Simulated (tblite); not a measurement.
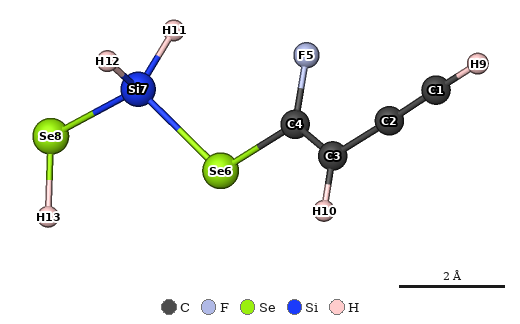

This is the input geometry for a relaxation of C4H5FSe2Si. Style: ball-and-stick. Shown at a tilt.

Method: tblite, GFN2-xTB geometry optimisation, gas phase.

```xyz
13

C    -4.1005   -0.4686   -0.8586
C    -3.0201    0.0496   -0.8548
C    -1.6931    0.6341   -0.8421
C    -0.6321   -0.0577   -0.5138
F    -0.7207   -1.3774   -0.1330
Se    1.1184    0.7099   -0.5037
Si    2.3966   -0.3734    1.0612
Se    4.5602    0.3275    1.0556
H    -5.0628   -0.9200   -0.8741
H    -1.6431    1.6919   -1.1358
H     2.2605   -1.8172    0.8598
H     1.7998   -0.0748    2.3875
H     4.7325    1.6766    0.3340
```

Q: Predict the outcome.

A: The atom that moves furthest after the best rigid fit is F5 (0.60 Å). Largest moves by element: F 0.60 Å, H 0.53 Å, Se 0.31 Å, C 0.26 Å, Si 0.19 Å. Some distances before and after: Se8–H13 1.540 → 1.437 Å, C2–C3 1.450 → 1.405 Å, C4–F5 1.376 → 1.347 Å, C3–C4 1.308 → 1.335 Å. Bond angles that change, for instance: Si7–Se8–H13 112.2° → 96.8°, C4–Se6–Si7 108.9° → 95.5°, H11–Si7–H12 106.5° → 113.7°. Among other motions, groups turn about Si7–Se8 by about 25°. The energy falls by 9.21 kcal/mol in 100 geometry steps.

Final geometry:

```xyz
13

C    -3.9480   -0.5167   -0.7359
C    -2.8738    0.0124   -0.8341
C    -1.6171    0.6316   -0.9361
C    -0.5002    0.1365   -0.3971
F    -0.4931   -1.0184    0.2960
Se    1.2016    0.9571   -0.5293
Si    2.2310   -0.4273    0.9915
Se    4.3516    0.3582    1.2816
H    -4.8896   -0.9718   -0.6584
H    -1.5555    1.5656   -1.4782
H     2.2816   -1.7772    0.4395
H     1.5179   -0.3384    2.2607
H     4.2894    1.3889    0.2819
```

After the run, drawn alike:

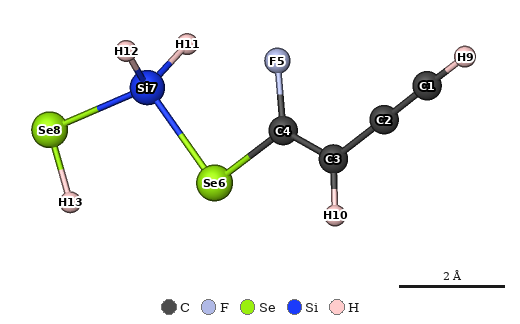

Timing: the GFN2-xTB geometry optimisation behind this (13 atoms in its input) took 0.68 s on one thread of Arm Neoverse V2, with a peak memory of 0.17 GiB. The host was shared with other jobs.
